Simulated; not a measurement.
System: Eu, space group Fm-3m (No. 225), 1 atom in the cell, fcc type.

```yaml
crystal:
  lattice:
    - [0.00000, 2.73143, 2.73143]
    - [2.73143, 0.00000, 2.73143]
    - [2.73143, 2.73143, 0.00000]
  atoms:
    - { symbol: Eu, position: [0.00000, 0.00000, 0.00000] }
```

Method: DFT PBE, spin-orbit coupling, plane waves, PAW, 14×14×14 k mesh, 600 eV cutoff, Gaussian smearing of 0.05 eV.

How will the Eu f shell be filled?

Counting eigenvalues over 0.6 as filled, Eu has 7 filled f states (f⁷); the eigenvalues sum to 6.8.

The run is magnetic, with a net spin moment of 7.4 μB a cell, so time reversal doesn't pair the spinor levels. Open shells can settle in several states, and this one need not be the lowest.

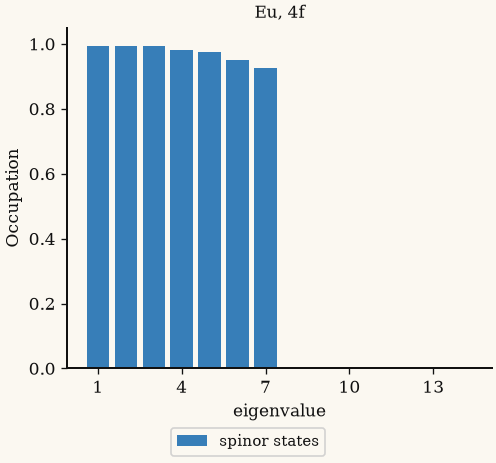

Eigenvalues of the local occupation matrix of the f shell (Löwdin-orthogonalised atomic projectors).

Time and hardware: the PBE single point with spin-orbit coupling behind this needed 47 s (wall time) on 4 threads (processor not recorded). The program was a development build.
